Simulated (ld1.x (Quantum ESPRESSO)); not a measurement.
# An RRKJ potential for gadolinium, from input to tests

Task: generate the file, and judge it by its errors in other configurations, its logarithmic derivatives, its ghosts and its cutoff.

Program: ld1.x (Quantum ESPRESSO) 7.5. Reference atom: PW91, scalar-relativistic, spherical and spin-unpolarised. All values are calculated.

## 1. The design

Typed settings, in words:

* element: gadolinium (Gd, Z = 64)
* type: norm-conserving RRKJ (Kleinman–Bylander form)
* frozen core: [Kr] 4d10
* valence charge: 18
* reference configuration: 4f7 5s2 5p6 5d1 6s2 6p0
* partial waves: 5s (bound): rc 2.35 bohr; 5p (bound): rc 2.20 bohr; 4f (bound): rc 0.65 bohr; 5d (bound): rc 3.20 bohr
* occupied shells without a wave: 6s
* local potential: the d channel
* core correction: a·sin(br)/r model core inside 0.60 bohr

The nodes and maxima of the atom's own shells, from an earlier all-electron run, set the scale for the radii.

All-electron outer shells of the reference configuration (PW91, scalar-relativistic, ld1.x):

| shell | level (eV) | outermost node (bohr) | outermost maximum (bohr) |
| --- | --- | --- | --- |
| 4p | -276.41 | 0.29 | 0.54 |
| 4d | -147.76 | 0.27 | 0.56 |
| 5s | -49.79 | 0.65 | 1.20 |
| 5p | -27.30 | 0.70 | 1.35 |
| 4f | -8.75 | – | 0.56 |
| 6s | -4.17 | 1.60 | 3.37 |
| 5d | -2.58 | 0.79 | 1.97 |
| 6p | -1.37 | 1.93 | 4.55 |

## 2. The generation run

Contents of Gd.in:

```
 &input
   title='Gd', zed=64., rel=1, dft='PW91', iswitch=3,
   config='[Xe] 4f7 5d1 6s2 6p0',
   nld=4, rlderiv=3.50, eminld=-6.0, emaxld=5.0, deld=0.02
 /
 &inputp
   pseudotype=2, tm=.false., lloc=2,
   nlcc=.true., rcore=0.60,
   file_pseudopw='Gd.UPF', file_wfcaegen='ae.wfc', file_wfcncgen='nc.wfc', file_beta='beta', file_chi='chi'
 /
4
5S  1  0   2.00   0.00  2.35  2.35  0.0
5P  2  1   6.00   0.00  2.20  2.20  0.0
4F  4  3   7.00   0.00  0.65  0.65  0.0
5D  3  2   1.00   0.00  3.20  3.20  0.0
 &test
   configts(1)='4f7 5s2 5p6 5d1 6s2 6p0'
 /
```

Launch:

```sh
$ ld1.x < Gd.in > Gd.out
```

What the program wrote to Gd.out (without the banner and most projector matrices):

```text
     Program LD1 v.7.5
     --------------------------- All-electron run ----------------------------

     Gd
     scalar relativistic calculation

     atomic number is 64.00
     dft =PW91   lsd =0 sic =0 latt =0  beta=0.20 tr2=1.0E-14
     Exchange-correlation= PW91
                           (   1   4   2   2   0   0   0)
     mesh =1263 r(mesh) = 101.10069 a.u. xmin = -7.00 dx = 0.01250
     1 Ry =  13.60569312 eV, c = 137.03599908

     n l     nl                  e(Ry)          e(Ha)          e(eV)
     1 0     1S 1( 2.00)     -3683.0018     -1841.5009    -50109.7921
     2 0     2S 1( 2.00)      -608.1185      -304.0592     -8273.8735
     2 1     2P 1( 6.00)      -541.1561      -270.5780     -7362.8035
     3 0     3S 1( 2.00)      -134.8123       -67.4062     -1834.2152
     3 1     3P 1( 6.00)      -114.0714       -57.0357     -1552.0200
     4 0     4S 1( 2.00)       -27.1522       -13.5761      -369.4250
     4 1     4P 1( 6.00)       -20.3155       -10.1577      -276.4059
     3 2     3D 1(10.00)       -86.6945       -43.3473     -1179.5392
     5 0     5S 1( 2.00)        -3.6595        -1.8298       -49.7901
     5 1     5P 1( 6.00)        -2.0067        -1.0034       -27.3028
     4 2     4D 1(10.00)       -10.8598        -5.4299      -147.7549
     4 3     4F 1( 7.00)        -0.6434        -0.3217        -8.7532
     5 2     5D 1( 1.00)        -0.1894        -0.0947        -2.5771
     6 0     6S 1( 2.00)        -0.3062        -0.1531        -4.1664
     6 1     6P 1( 0.00)        -0.1004        -0.0502        -1.3660

     final scf error:  5.6E-15 reached in  38 iterations

     Etot =  -22544.864830 Ry,  -11272.432415 Ha, -306738.512381 eV

     Ekin =   24210.609050 Ry,   12105.304525 Ha,  329402.117057 eV
     Encl =  -54993.869349 Ry,  -27496.934675 Ha, -748229.710013 eV
     Eh   =    8738.063207 Ry,    4369.031604 Ha,  118887.406488 eV
     Exc  =    -499.667738 Ry,    -249.833869 Ha,   -6798.325913 eV

     normalization and overlap integrals

     s(1S/1S) =  1.000000  <r> =   0.0219  <r2> =    0.0007  r(max) =   0.0140
     s(2S/2S) =  1.000000  <r> =   0.0933  <r2> =    0.0103  r(max) =   0.0794
     s(2P/2P) =  1.000000  <r> =   0.0824  <r2> =    0.0083  r(max) =   0.0642
     s(3S/3S) =  1.000000  <r> =   0.2444  <r2> =    0.0682  r(max) =   0.2239
     s(3P/3P) =  1.000000  <r> =   0.2430  <r2> =    0.0684  r(max) =   0.2212
     s(4S/4S) =  1.000000  <r> =   0.5528  <r2> =    0.3448  r(max) =   0.5174
     s(4P/4P) =  1.000000  <r> =   0.5851  <r2> =    0.3893  r(max) =   0.5372
     s(3D/3D) =  1.000000  <r> =   0.2212  <r2> =    0.0575  r(max) =   0.1811
     s(5S/5S) =  1.000000  <r> =   1.3321  <r2> =    1.9962  r(max) =   1.1956
     s(5P/5P) =  1.000000  <r> =   1.5610  <r2> =    2.7702  r(max) =   1.3547
     s(4D/4D) =  1.000000  <r> =   0.6359  <r2> =    0.4690  r(max) =   0.5577
     s(4F/4F) =  1.000000  <r> =   0.8658  <r2> =    0.9892  r(max) =   0.5647
     s(5D/5D) =  1.000000  <r> =   2.8444  <r2> =   10.0503  r(max) =   1.9711
     s(6S/6S) =  1.000000  <r> =   3.9815  <r2> =   18.0442  r(max) =   3.3741
     s(6P/6P) =  1.000000  <r> =   5.6801  <r2> =   37.2515  r(max) =   4.5545

     ------------------------ End of All-electron run ------------------------

     --------------------- Generating NC pseudopotential ---------------------

      Generating local pot.: lloc=2, matching radius rcloc =   3.2000

      Computing core charge for nlcc:

       r > 0.60 : true rho core
       r < 0.60 : rho core = a sin(br)/r    a=  84.52  b=   3.88

      Integrated core pseudo-charge :  23.83

      Wfc   5S  rcut= 2.378  Estimated cut-off energy=       24.25 Ry
      This function has    0 nodes for 0 < r <    2.378

      Wfc   5P  rcut= 2.206  Estimated cut-off energy=       37.52 Ry
      This function has    0 nodes for 0 < r <    2.206

      Wfc   4F  rcut= 0.648  Estimated cut-off energy=      695.88 Ry
      This function has    0 nodes for 0 < r <    0.648

     ------------------- End of pseudopotential generation -------------------

     [... the all-electron block is printed once more ...]


     Computing logarithmic derivative in   3.48123
     Message from routine compute phi:
     negative determinant

      ld=  -0.180497 f2ae  0.098493 faenor  0.566004
     Computing logarithmic derivative in   3.48123
     Computing the partial wave expansion
     R is outside the sphere for l=    0 j= 0.00
     R is outside the sphere for l=    1 j= 0.00
       no projector for channel:   2
     R is outside the sphere for l=    3 j= 0.00

     ---------------------- Testing the pseudopotential ----------------------

     Gd
     scalar relativistic calculation

     atomic number is 64.00   valence charge is 18.00
     dft =PW91   lsd =0 sic =0 latt =0  beta=0.20 tr2=1.0E-14
     mesh =1263 r(mesh) = 101.10069 xmin = -7.00 dx = 0.01250

     n l     nl             e AE (Ry)        e PS (Ry)    De AE-PS (Ry)
     4 3     4F   1( 7.00)       -0.64335       -0.64335        0.00000
     1 0     5S   1( 2.00)       -3.65950       -3.65950       -0.00000
     2 1     5P   1( 6.00)       -2.00672       -2.00672       -0.00000
     3 2     5D   1( 1.00)       -0.18941       -0.18941        0.00000
     2 0     6S   1( 2.00)       -0.30622       -0.25668       -0.04954  !
     3 1     6P   1( 0.00)       -0.10040       -0.10237        0.00196

     eps = 7.4E-15  iter = 16

     Etot =  -22544.864830 Ry,  -11272.432415 Ha, -306738.512381 eV
     Etotps =  -295.836923 Ry,    -147.918461 Ha,   -4025.066383 eV

     Ekin =     281.215045 Ry,     140.607522 Ha,    3826.125600 eV
     Encl =    -444.483014 Ry,    -222.241507 Ha,   -6047.499493 eV
     Ehrt =     202.764170 Ry,     101.382085 Ha,    2758.747073 eV
     Ecxc =    -108.773515 Ry,     -54.386758 Ha,   -1479.939070 eV
     (Ecc =     -72.281853 Ry,     -36.140927 Ha,    -983.444713 eV)
     Epseu=    -226.559607 Ry,    -113.279804 Ha,   -3082.500492 eV

     ---------------------- End of pseudopotential test ----------------------
```

Run time: 2.9 s. Hardware: 1 thread, shared host. This counts the later configuration tests of the new file too.

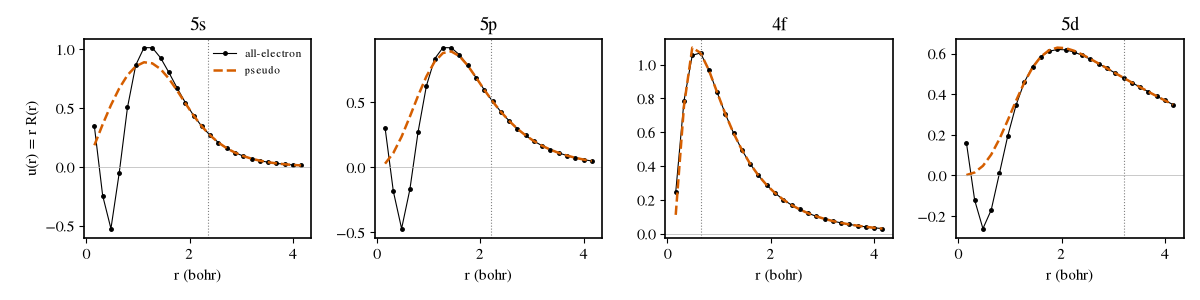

Bound waves of the atom and their pseudo partners (5s, 5p, 4f, 5d), with the matching radii dotted. The curves join 26 sampled radii, too few to resolve the innermost nodes.

(Part 1 of 2 ends here.)
